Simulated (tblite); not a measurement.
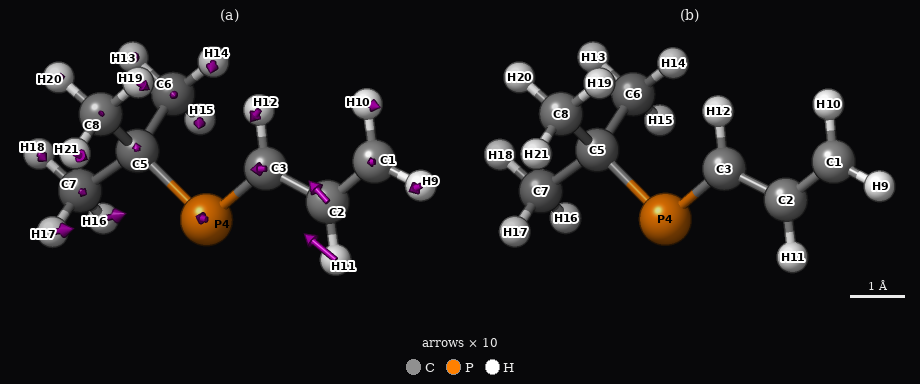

The structure of C7H13P before (left) and after (right) a relaxation, at one scale. The purple arrows give the displacements, magnified 10 times.

Style: ball-and-stick. Shown at a tilt.

Method: tblite, GFN2-xTB geometry optimisation, gas phase. 

Summarise the run.

Answer. Over 25 geometry steps the energy falls by 8.10 kJ/mol. H11 moves most after the best rigid fit: 0.083 Å. By element the largest moves are H 0.083 Å, C 0.058 Å, P 0.028 Å. Some distances before and after: C2–C3 1.455 → 1.431 Å, C3–H12 1.106 → 1.084 Å, C5–C6 1.544 → 1.528 Å, C6–H14 1.101 → 1.088 Å. Among the angles between lasting bonds that change: C1–C2–C3 120.0° → 123.5°, C3–C2–H11 119.2° → 116.5°, C2–C3–H12 118.0° → 115.9°.

Cost: the GFN2-xTB geometry optimisation behind this (21 atoms in its input) took 0.19 s of wall time on one thread of Arm Neoverse V1, with a peak memory of 0.18 GiB. The host was shared with other jobs.
